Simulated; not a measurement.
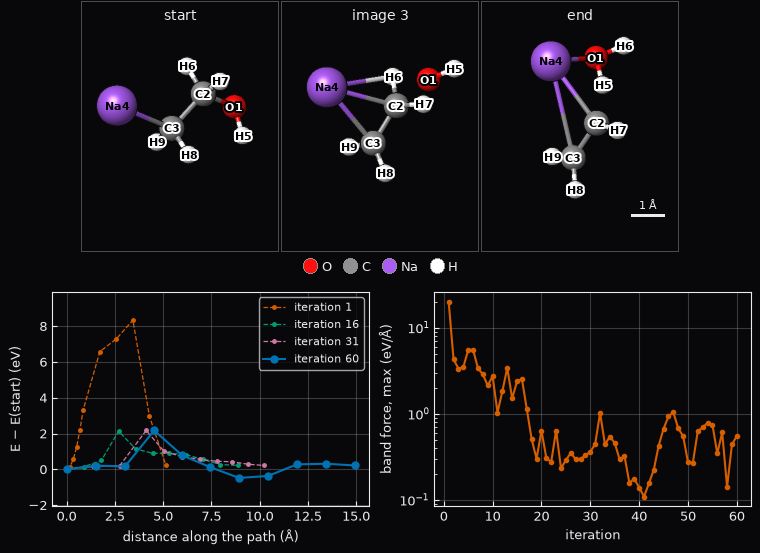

NEB run on C2H5NaO. Images are numbered from 0 (start) to 10 (end). The plot follows the band through its iterations. Style: ball-and-stick. Shown from a free direction.

These are results of RKS PBE0-D4/6-31G*, not measurements. Run with 9 movable images; climbing image; force threshold 0.05 eV/Å; iteration limit 60; starting path through a guess of the saddle point.

**How did the profile develop, and is the result final?**

The result isn't final. The band hadn't converged when the run stopped after 60 iterations. The largest component of the band force went from 20 to 0.55 eV/Å. The barrier read from it is provisional, though the highest image hardly moved in the last two iterations. The largest force component is 0.01 eV/Å at the start and 0.36 eV/Å at the end; an end with forces this large is no minimum, and the barrier measured from it can be far off. The first iteration put the highest image at 8.34 eV. Relative to the start the highest point is image 3 at +2.17 eV and the end lies at +0.22 eV, but the profile dips to −0.48 eV at image 6 on the way, so there may be more than one step; on an unconverged band the side maxima are provisional.

The run took 35 min on 1 thread of Intel(R) Xeon(R) Processor @ 2.70GHz, with other jobs on the host, peak memory 0.18 GiB.
